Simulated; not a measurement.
# Sr on Mo(110): change of the work function

Aim: the work function of Mo(110) at several coverages of Sr (longbridge site), and the dipole that each adsorbate carries.

Method: plane-wave DFT, LDA, built-in PAW, in the first sound run; inputs show where later runs differ.

## Step 1: Set-up

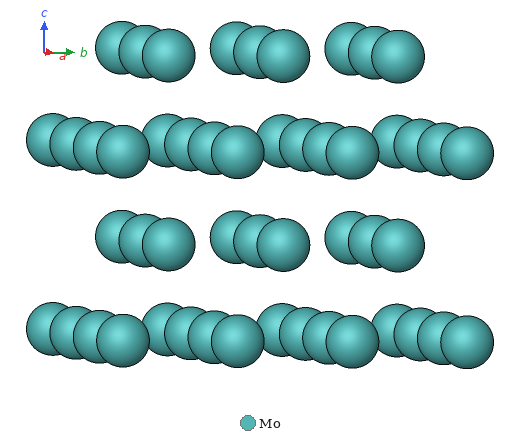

Start, viewed from the side, with the c axis up; molybdenum teal. 3×3×1 cells are drawn. Some periodic images of atoms are drawn too.

The cell holds 4 atoms: 4 Mo. Cell: a = 2.728 Å, b = 2.728 Å, c = 24.682 Å, α = 90.0°, β = 90.0°, γ = 70.5°. Vacuum lies along c.

## Step 2: The clean slab

The bare slab comes first, as the zero from which every change is counted. The two lowest layers are held at bulk places and the upper ones relax. The dipole correction removes the false field that a one-sided slab makes across the periodic vacuum, so each face gets a flat vacuum level of its own.

Input file input.yaml:

```yaml
crystal:
  lattice:
    - [2.2273863607, -1.575, 0.0]
    - [2.2273863607, 1.575, 0.0]
    - [0.0, 0.0, 24.6821590822]
  atoms:
    - { symbol: Mo, position: [0.0, 0.0, 0.3646358477] }
    - { symbol: Mo, position: [0.5, 0.5, 0.4548786159] }
    - { symbol: Mo, position: [0.0, 0.0, 0.5451213841] }
    - { symbol: Mo, position: [0.5, 0.5, 0.6353641523] }
kpoints:
  mp_grid: { grid: [12, 12, 1] }
hamiltonian:
  xc: lda
scf:
  occupations: { method: fermi_dirac, width: 0.1 }
  convergence: { dr2_threshold: 1.0e-08 }
efield:
  axis: 3
  dipole_correction: true
  ramp_position: 0.97
  ramp_width: 0.06
relax:
  f_tol: 0.02
  max_steps: 60
  constraints: [{ sites: [0, 1] }]
output:
  write_potential: true
  write_density: true
  volumetric_format: npy
```

Run with:

```sh
dft run input.yaml --threads 4 --pin off --max-ram 6144MiB --backend cpu --events-out ev --progress --plain --runs-dir out
```

Numbers of over 12 decimals in the logs are rounded to 6 here.

The log of the run:

```text
Engine: dft, aarch64-unknown-linux-gnu
Pseudopotentials: kind: paw
Pseudopotential: Mo, paw, valence charge 14, recommended cutoff 420 eV (normal), Mo.paw
Functional definition: SPW92
  exchange = slater_x
  correlation = pw_c
Crystal: 4 atoms, lattice volume = 173.177 Å³
Basis set: ecut = 420 eV, 3445 PW (Γ)
Bands: 34, of which v1, the nominal top of the filled ones, is band 28 counted from 1 (27 counted from 0)
Symmetry: 4 space group operations
k-points: 43 of 144
Non-local potential: Mo, projectors of the file, l = 0: 3, l = 1: 2, l = 2: 2, l = 3: 1
PAW form: soft (Blöchl's): semilocal exchange-correlation on the pseudo side does not see the compensation charge
PAW frozen core: Mo, regenerated for the run's functional, and the local potential with it (the file was generated under x = pbe(κ = 0.804, μ = 0.219515), c = pbe(β = 0.066725))
PAW one-centre angular grid: Mo, 590 points (default); XC on 64 Gauss nodes
Initial density: superposition of atomic densities (neutral atoms: chi_scale 0, normalization atom), corrected by the library's trained network
Initial wavefunctions: pseudopotential atomic-orbital guess
Functional: x = slater, c = lda
SCF iter   1: F=—  HF=-19368.474709 eV  |F-HF|=—  |Δ(HF+E_count)|=         —  Δρ=5.67e-3  dr2=1.69e-1  ethr=1.77e-3  p=-0.000 e·Å  D=-4.77e-14 V/Å  ΔV_dip=0.00 eV  dr2_dipole=1.33e-6  V_vac-E_F(+/−)=5.14/5.14 eV  ⟨swp⟩=9.1  Hψ=15922  notcnv=0  defer=4
efield: sawtooth ramp at fractional position 0.9700 (set: `efield.ramp_position`, or a place that a band, a saddle search or an elastic batch's reference lends), width 0.0600; the density the first Hamiltonian is built on has a dipole p = -0.000 e·Å; the dipole correction subtracts the counter field D = -4.77e-14 V/Å, which shifts the + side's vacuum level by +0.00 eV against the − side's; the planar-averaged density in the ramp window peaks in size at 1.4e-5 e/Å³
automatic band count: the SCF goes on with 40 bands, as 34 were too few: the levels above may hold too much charge
preconditioner: auto → LDOS  [metal: Δε(μ)=0.011 eV  Ē_g=5.168 eV  σ=0.100 eV  W_gap=0.03  n_scr=16 (ndim 8)  ℏωp=13.8 eV  f_vac=0.563  D(μ)=3.58/eV (n_scr^D=14)  β→1.0]
SCF iter   2: F=—  HF=-19368.468181 eV  |F-HF|=—  |Δ(HF+E_count)|=   6.53e-3  Δρ=2.29e-3  dr2=2.66e-2  ethr=3.02e-4  p=0.000 e·Å  D=1.37e-5 V/Å  ΔV_dip=-0.00 eV  dr2_dipole=1.25e-6  V_vac-E_F(+/−)=5.00/5.00 eV  ⟨swp⟩=2.0  Hψ=2734  notcnv=0  defer=19
SCF iter   3: F=—  HF=-19368.465056 eV  |F-HF|=—  |Δ(HF+E_count)|=   3.13e-3  Δρ=6.24e-4  dr2=2.14e-3  ethr=4.75e-5  p=0.000 e·Å  D=7.34e-6 V/Å  ΔV_dip=-0.00 eV  dr2_dipole=1.57e-7  V_vac-E_F(+/−)=5.01/5.01 eV  ⟨swp⟩=2.5  Hψ=2680  notcnv=0  defer=19
SCF iter   4: F=—  HF=-19368.464669 eV  |F-HF|=—  |Δ(HF+E_count)|=   3.86e-4  Δρ=1.57e-4  dr2=1.25e-4  ethr=3.82e-6  p=0.000 e·Å  D=4.19e-6 V/Å  ΔV_dip=-0.00 eV  dr2_dipole=3.79e-8  V_vac-E_F(+/−)=5.00/5.00 eV  ⟨swp⟩=2.6  Hψ=2484  notcnv=0  defer=19
SCF iter   5: F=—  HF=-19368.464667 eV  |F-HF|=—  |Δ(HF+E_count)|=   2.40e-6  Δρ=4.34e-5  dr2=6.91e-6  ethr=2.24e-7  p=0.000 e·Å  D=1.77e-6 V/Å  ΔV_dip=-0.00 eV  dr2_dipole=2.99e-9  V_vac-E_F(+/−)=4.99/4.99 eV  ⟨swp⟩=2.3  Hψ=2354  notcnv=0  defer=19
SCF iter   6: F=—  HF=-19368.464739 eV  |F-HF|=—  |Δ(HF+E_count)|=   7.24e-5  Δρ=1.59e-5  dr2=1.21e-6  ethr=1.23e-8  p=0.000 e·Å  D=4.63e-7 V/Å  ΔV_dip=-0.00 eV  dr2_dipole=3.08e-11  V_vac-E_F(+/−)=4.99/4.99 eV  ⟨swp⟩=2.3  Hψ=2536  notcnv=0  defer=19
SCF iter   7: F=—  HF=-19368.464739 eV  |F-HF|=—  |Δ(HF+E_count)|=   4.94e-8  Δρ=4.31e-6  dr2=7.25e-8  ethr=2.15e-9  p=0.000 e·Å  D=7.69e-8 V/Å  ΔV_dip=-0.00 eV  dr2_dipole=4.13e-11  V_vac-E_F(+/−)=4.99/4.99 eV  ⟨swp⟩=2.3  Hψ=2316  notcnv=0  defer=19
SCF iter   8: F=-19368.464740 eV  HF=-19368.464740 eV  |F-HF|=3.26e-9  |Δ(HF+E_count)|=   5.50e-8  Δρ=1.41e-6  dr2=7.30e-9  ethr=1.79e-11  p=0.000 e·Å  D=5.06e-8 V/Å  ΔV_dip=-0.00 eV  dr2_dipole=8.68e-13  V_vac-E_F(+/−)=4.99/4.99 eV  ⟨swp⟩=10.4  Hψ=11405  notcnv=0
SCF 1 converged in 8 iterations: F = -19368.464740 eV  dr2 = 7.30e-9
  greatest PAW one-centre occupation: 0.999 electrons in one spin orbital (limit 2), on the Mo atom at site 1 (counted from 0), in its partial waves of l = 0
relax step   1: F+E_penalty+E_count = -19368.46473953 eV  Δ(F+E_penalty+E_count) = +0.000e0 eV  max|allowed force component| = 1.068e0 eV/Å  Δτ_max = 0.0000 Å  (8 SCF iters, accepted)
Bands: 40, of which v1, the nominal top of the filled ones, is band 28 counted from 1 (27 counted from 0)
Initial density: handed on by an earlier stage of this run
Initial wavefunctions: those handed on with the density
iter 1 solved again at ethr=1.42e-3 eV; its pass at ethr=3.10e-3 eV (dr2=7.95e-1 eV) is discarded
SCF iter   1: F=—  HF=-19368.616422 eV  |F-HF|=—  |Δ(HF+E_count)|=         —  Δρ=1.26e-2  dr2=7.83e-1  ethr=1.42e-3  p=0.000 e·Å  D=4.72e-7 V/Å  ΔV_dip=-0.00 eV  dr2_dipole=3.49e-2  V_vac-E_F(+/−)=5.01/5.01 eV  ⟨swp⟩=1.4  Hψ=6992  notcnv=0  defer=24
efield: sawtooth ramp at fractional position 0.9700 (set: `efield.ramp_position`, or a place that a band, a saddle search or an elastic batch's reference lends), width 0.0600; the density the first Hamiltonian is built on has a dipole p = 0.000 e·Å; the dipole correction subtracts the counter field D = 4.72e-7 V/Å, which shifts the + side's vacuum level by -0.00 eV against the − side's; the planar-averaged density in the ramp window peaks in size at 2.4e-6 e/Å³
preconditioner: auto → LDOS  [metal: Δε(μ)=0.029 eV  Ē_g=5.321 eV  σ=0.100 eV  W_gap=0.07  n_scr=16 (ndim 8)  ℏωp=13.8 eV  f_vac=0.571  D(μ)=3.70/eV (n_scr^D=14)  β→1.0]
SCF iter   2: F=—  HF=-19368.567561 eV  |F-HF|=—  |Δ(HF+E_count)|=   4.89e-2  Δρ=5.29e-3  dr2=1.65e-1  ethr=1.40e-3  p=0.008 e·Å  D=8.08e-3 V/Å  ΔV_dip=-0.20 eV  dr2_dipole=1.72e-3  V_vac-E_F(+/−)=4.80/5.00 eV  ⟨swp⟩=2.3  Hψ=2696  notcnv=0  defer=25
SCF iter   3: F=—  HF=-19368.553282 eV  |F-HF|=—  |Δ(HF+E_count)|=   1.43e-2  Δρ=2.35e-3  dr2=3.15e-2  ethr=2.95e-4  p=0.007 e·Å  D=6.97e-3 V/Å  ΔV_dip=-0.17 eV  dr2_dipole=5.26e-4  V_vac-E_F(+/−)=4.83/5.01 eV  ⟨swp⟩=2.7  Hψ=3284  notcnv=0  defer=27
SCF iter   4: F=—  HF=-19368.546547 eV  |F-HF|=—  |Δ(HF+E_count)|=   6.74e-3  Δρ=5.38e-4  dr2=1.27e-3  ethr=5.63e-5  p=0.008 e·Å  D=7.94e-3 V/Å  ΔV_dip=-0.20 eV  dr2_dipole=4.82e-5  V_vac-E_F(+/−)=4.80/5.00 eV  ⟨swp⟩=2.7  Hψ=2752  notcnv=0  defer=27
[...]
SCF iter   5: F=—  HF=-19368.560385 eV  |F-HF|=—  |Δ(HF+E_count)|=   9.11e-6  Δρ=4.82e-5  dr2=8.72e-6  ethr=1.39e-7  p=0.007 e·Å  D=6.98e-3 V/Å  ΔV_dip=-0.17 eV  dr2_dipole=7.58e-7  V_vac-E_F(+/−)=4.85/5.02 eV  ⟨swp⟩=3.2  Hψ=3373  notcnv=0  defer=27
SCF iter   6: F=—  HF=-19368.560460 eV  |F-HF|=—  |Δ(HF+E_count)|=   7.47e-5  Δρ=1.82e-5  dr2=1.75e-6  ethr=1.56e-8  p=0.006 e·Å  D=6.72e-3 V/Å  ΔV_dip=-0.17 eV  dr2_dipole=1.88e-7  V_vac-E_F(+/−)=4.85/5.02 eV  ⟨swp⟩=2.3  Hψ=2257  notcnv=0  defer=27
SCF iter   7: F=—  HF=-19368.560460 eV  |F-HF|=—  |Δ(HF+E_count)|=   1.35e-7  Δρ=5.74e-6  dr2=1.06e-7  ethr=3.12e-9  p=0.006 e·Å  D=6.57e-3 V/Å  ΔV_dip=-0.16 eV  dr2_dipole=6.72e-10  V_vac-E_F(+/−)=4.86/5.02 eV  ⟨swp⟩=2.3  Hψ=2146  notcnv=0  defer=27
SCF iter   8: F=—  HF=-19368.560460 eV  |F-HF|=—  |Δ(HF+E_count)|=   1.60e-8  Δρ=2.26e-6  dr2=1.93e-8  ethr=1.79e-11  p=0.006 e·Å  D=6.53e-3 V/Å  ΔV_dip=-0.16 eV  dr2_dipole=9.37e-11  V_vac-E_F(+/−)=4.86/5.02 eV  ⟨swp⟩=11.0  Hψ=12040  notcnv=0
SCF iter   9: F=-19368.560460 eV  HF=-19368.560460 eV  |F-HF|=4.11e-10  |Δ(HF+E_count)|=   2.04e-9  Δρ=6.55e-7  dr2=1.34e-9  ethr=1.79e-11  p=0.006 e·Å  D=6.52e-3 V/Å  ΔV_dip=-0.16 eV  dr2_dipole=2.08e-11  V_vac-E_F(+/−)=4.86/5.02 eV  ⟨swp⟩=10.0  Hψ=10579  notcnv=0
SCF 3 converged in 9 iterations: F = -19368.560460 eV  dr2 = 1.34e-9
  greatest PAW one-centre occupation: 0.999 electrons in one spin orbital (limit 2), on the Mo atom at site 2 (counted from 0), in its partial waves of l = 0
relax step   3: F+E_penalty+E_count = -19368.56046009 eV  Δ(F+E_penalty+E_count) = -1.388e-2 eV  max|allowed force component| = 1.706e-1 eV/Å  Δτ_max = 0.0797 Å  (9 SCF iters, accepted)
SCF iter   1: F=—  HF=-19368.567192 eV  |F-HF|=—  |Δ(HF+E_count)|=         —  Δρ=3.16e-3  dr2=7.03e-2  ethr=1.74e-3  p=0.006 e·Å  D=6.52e-3 V/Å  ΔV_dip=-0.16 eV  dr2_dipole=9.81e-3  V_vac-E_F(+/−)=4.86/5.02 eV  ⟨swp⟩=3.0  Hψ=3004  notcnv=0  defer=28
efield: sawtooth ramp at fractional position 0.9700 (set: `efield.ramp_position`, or a place that a band, a saddle search or an elastic batch's reference lends), width 0.0600; the density the first Hamiltonian is built on has a dipole p = 0.006 e·Å; the dipole correction subtracts the counter field D = 6.52e-3 V/Å, which shifts the + side's vacuum level by -0.16 eV against the − side's; the planar-averaged density in the ramp window peaks in size at 3.5e-6 e/Å³
preconditioner: auto → LDOS  [metal: Δε(μ)=0.041 eV  Ē_g=5.300 eV  σ=0.100 eV  W_gap=0.10  n_scr=16 (ndim 8)  ℏωp=13.8 eV  f_vac=0.572  D(μ)=3.53/eV (n_scr^D=14)  β→1.0]
SCF iter   2: F=—  HF=-19368.564576 eV  |F-HF|=—  |Δ(HF+E_count)|=   2.62e-3  Δρ=1.20e-3  dr2=8.74e-3  ethr=1.26e-4  p=0.007 e·Å  D=6.82e-3 V/Å  ΔV_dip=-0.17 eV  dr2_dipole=6.68e-4  V_vac-E_F(+/−)=4.85/5.02 eV  ⟨swp⟩=1.3  Hψ=2081  notcnv=0  defer=28
SCF iter   3: F=—  HF=-19368.563699 eV  |F-HF|=—  |Δ(HF+E_count)|=   8.77e-4  Δρ=4.64e-4  dr2=8.80e-4  ethr=1.56e-5  p=0.006 e·Å  D=6.39e-3 V/Å  ΔV_dip=-0.16 eV  dr2_dipole=3.40e-5  V_vac-E_F(+/−)=4.86/5.02 eV  ⟨swp⟩=2.0  Hψ=2284  notcnv=0  defer=28
SCF iter   4: F=—  HF=-19368.563587 eV  |F-HF|=—  |Δ(HF+E_count)|=   1.12e-4  Δρ=7.50e-5  dr2=3.46e-5  ethr=1.57e-6  p=0.006 e·Å  D=6.45e-3 V/Å  ΔV_dip=-0.16 eV  dr2_dipole=3.96e-6  V_vac-E_F(+/−)=4.85/5.01 eV  ⟨swp⟩=2.3  Hψ=2664  notcnv=0  defer=28
SCF iter   5: F=—  HF=-19368.563581 eV  |F-HF|=—  |Δ(HF+E_count)|=   6.61e-6  Δρ=2.44e-5  dr2=3.32e-6  ethr=6.17e-8  p=0.006 e·Å  D=6.47e-3 V/Å  ΔV_dip=-0.16 eV  dr2_dipole=3.28e-7  V_vac-E_F(+/−)=4.85/5.01 eV  ⟨swp⟩=2.7  Hψ=2994  notcnv=0  defer=28
SCF iter   6: F=—  HF=-19368.563654 eV  |F-HF|=—  |Δ(HF+E_count)|=   7.32e-5  Δρ=9.53e-6  dr2=1.93e-7  ethr=5.93e-9  p=0.006 e·Å  D=6.48e-3 V/Å  ΔV_dip=-0.16 eV  dr2_dipole=1.25e-9  V_vac-E_F(+/−)=4.85/5.01 eV  ⟨swp⟩=2.0  Hψ=2194  notcnv=0  defer=28
SCF iter   7: F=—  HF=-19368.563654 eV  |F-HF|=—  |Δ(HF+E_count)|=   1.89e-7  Δρ=3.14e-6  dr2=2.59e-8  ethr=3.45e-10  p=0.006 e·Å  D=6.50e-3 V/Å  ΔV_dip=-0.16 eV  dr2_dipole=2.18e-9  V_vac-E_F(+/−)=4.85/5.01 eV  ⟨swp⟩=2.8  Hψ=2917  notcnv=0  defer=28
SCF iter   8: F=-19368.563654 eV  HF=-19368.563654 eV  |F-HF|=1.05e-9  |Δ(HF+E_count)|=   1.89e-8  Δρ=1.00e-6  dr2=3.04e-9  ethr=1.79e-11  p=0.006 e·Å  D=6.51e-3 V/Å  ΔV_dip=-0.16 eV  dr2_dipole=4.15e-11  V_vac-E_F(+/−)=4.85/5.01 eV  ⟨swp⟩=10.2  Hψ=11016  notcnv=0
SCF 4 converged in 8 iterations: F = -19368.563654 eV  dr2 = 3.04e-9
relax step   4: F+E_penalty+E_count = -19368.56365401 eV  Δ(F+E_penalty+E_count) = -3.194e-3 eV  max|allowed force component| = 8.541e-3 eV/Å  Δτ_max = 0.0308 Å  (8 SCF iters, accepted)
NSCF: frozen V_eff on 43 k-points
the band table was solved once a step of the walk had ended and its energy, with any forces and stress, was formed, with the checks that follow a solve (8395 applications of the Hamiltonian). They found nothing against the state; the energy, forces and stress were not computed again (output.eigenvalues in the input reference)
WARN: The output density's exchange-correlation potential varies sharply where the density is thin. Do not read a vacuum level from v_tot or v_xc, or from such a field of the output density. On a cell that repeats whose density bears no net charge and no dipole along the vacuum's axis use v_es (v_loc + v_h of the components); under efield.dipole_correction with no amplitude use v_es + v_field, which holds any externa [...]
SCF converged after 8 iterations
Free energy (F): -19368.563654 eV
Harris-Foulkes:  -19368.563654 eV  (|F-HF|=1.05e-9)
Internal energy: -19368.446172 eV  (E = F + TS)
E sigma→0 (E₀):  -19368.504913 eV
Entropy (-TS):   -0.117482 eV (-29.370 meV/atom)
Fermi energy:    4.455977 eV
Dipole field:    D = 0.006521 V/Å  (p = 0.006241 e·Å, saw-weighted, corrected)
Work function:   Φ+ = 4.8521 eV   Φ− = 5.0130 eV
Levels:          The Fermi level and band energies are counted from a zero that moves with the ramp; work functions are not
--- Per-component energies (eV) ---
  E_band       = -1143.121567
  E_kinetic    = 1762.041375
  E_local      = -74687.834995  (includes V_loc(G=0)·N_el)
  E_nonlocal   = 593.557159
  E_hartree    = 36344.963906
  E_xc         = -726.370680
  E_vxc        = -910.309455  (∫ρ·V_xc dr)
  E_paw        = -12358.140197  (= ΣΔE_a)
  E_vpaw       = -590.520655  (= ΣTr[D̂ρ^β])
  E_aug_tail   = 0.000120  (compensation charges beyond the density's cutoff)
  E_efield     = 0.000020  (sawtooth field / dipole correction)
  E_vefield    = 0.022464  (∫n·V_field dr)
  E_ewald      = 29701.445855
  E_core_change = 1.891265  (= ΣΔE_core)
  E_smearing   = -0.117482  (= −TS)
  E_closure    = -0.000000  (closes the sum)
  Σ components = -19368.563654   (vs F -19368.563654, Δ=0.00e0)
--- Forces (eV/Å), atoms counted from 1 ---
  atom   1  Mo     0.00000000     0.00000000     0.95526259
  atom   2  Mo     0.00000000    -0.00000000    -0.96001860
  atom   3  Mo     0.00000000     0.00000000     0.00854126
  atom   4  Mo     0.00000000    -0.00000000    -0.00394518
  max |Σ_I F_I| component: 1.60e-4 eV/Å
--- Band table (eV; the first three rows and the last of 43) ---
  k-point 0: bands = [... 24 lower, 3.0028, 3.1717, 3.2038, 3.2427, 4.6318, 4.7683, 5.5686, 5.6208, ... 8 higher]
  k-point 1: bands = [... 24 lower, 2.9074, 2.9810, 3.2688, 3.5812, 4.2793, 4.9435, 5.2223, 5.4144, ... 8 higher]
  k-point 2: bands = [... 24 lower, 2.6240, 2.7795, 3.4270, 3.7649, 4.2284, 4.3190, 5.2656, 5.3842, ... 8 higher]
  k-point 42: bands = [... 24 lower, 2.9060, 4.9860, 5.0609, 5.2627, 5.5582, 6.0271, 7.1470, 7.5121, ... 8 higher]
--- Relaxed structure (4 steps of the walk, 4 accepted, 0 SCFs on fresh bases) ---
  F+E_penalty+E_count = -19368.56365401 eV   max|allowed force component| = 8.541e-3 eV/Å
  atoms:
    - { symbol: Mo, position: [0.0, 0.0, 0.364636] }
    - { symbol: Mo, position: [0.500000, 0.500000, 0.454879] }
    - { symbol: Mo, position: [8.176592533911514e-19, -8.176592533911514e-19, 0.543242] }
    - { symbol: Mo, position: [0.500000, 0.500000, 0.627293] }
```

Wall time 23 s (4 threads of Arm Neoverse V2, shared host); peak memory 0.55 GiB; 88 s of CPU time.

Step by step:

```csv
step,energy less that of the first step (eV),largest force component (eV/Å)
1,0.0000,1.0676
2,-0.0818,0.6803
3,-0.0957,0.1706
4,-0.0989,0.0085
```

Forces are held to the 4 operations that the run works with; a distortion that breaks them can't arise in this run.

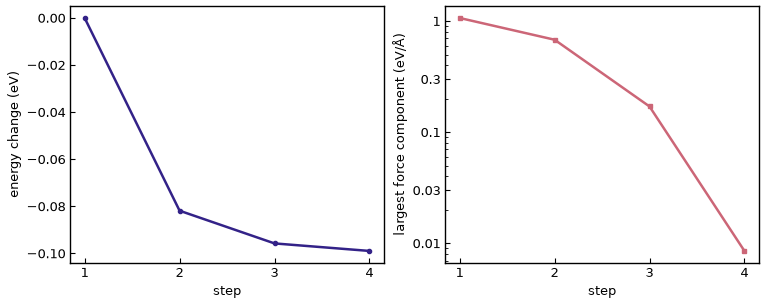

Energy and largest force along the relaxation.

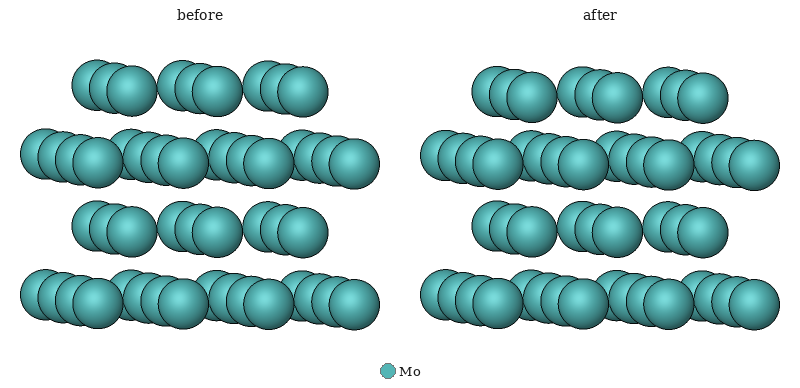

The structure before and after the relaxation, drawn at the same scale.

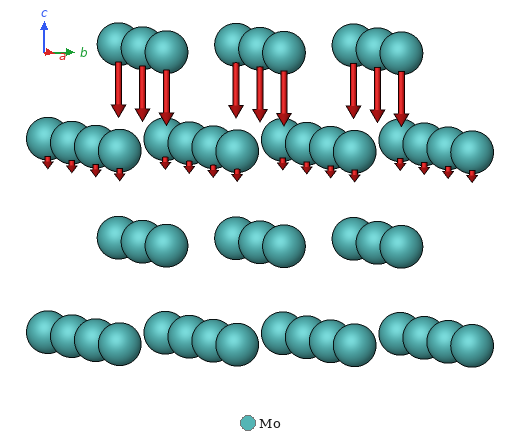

Displacements in the relaxation, exaggerated; the longest in the cell stands for 0.20 Å. 3×3×1 cells are drawn. Some periodic images of atoms are drawn too.

The atoms that moved most (Å):

```csv
atom,dx,dy,dz,length
Mo4,0.000,0.000,-0.199,0.199
Mo3,0.000,0.000,-0.046,0.046
```

This step gave:

```
energy at zero smearing        : -19368.5049 eV
work function, upper face      : 4.852 eV
work function, lower face      : 5.013 eV
dipole along the normal        : 0.006241 e·Å
step between the vacuum levels : -0.1610 eV
```

Running mean over 2.227 Å of the planar mean; the ramp of the sawtooth is left out. Electron's electrostatic potential energy less the Fermi level against z:

```csv
z (Å),electron's electrostatic potential energy less the Fermi level (eV)
4,5.01
6,4.87
8,-5.75
10,-12.5
12,-13.2
14,-14.0
16,-10.6
18,4.42
20,4.85
```

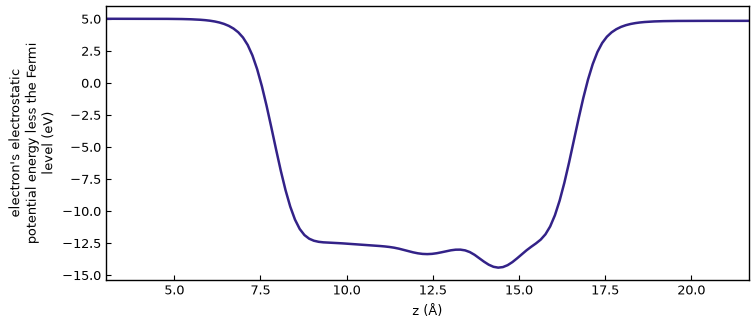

Electron's electrostatic potential energy less the Fermi level against z.

The relaxation took 4 steps and lowered the energy by 0.099 eV; the largest force on the free atoms ends at 0.0085 eV/Å.

The work function of the upper face is 4.85 eV.

[end of part 1 of 6]

[Logs are printed without paths, hosts, clocks, repeated set-up lines and the standing remarks that a program may print on its own settings, such as how far it seeks lower states.]

[Hosts, paths, dates, database ids (printed as entryN), source tags and the programs' standing remarks are cut or masked in the printed files.]

[Maps of the electrostatic potential energy from the program leave out the sawtooth potential of an applied field or a dipole correction, so their vacuum need not be flat; planar profiles and work functions include it.]
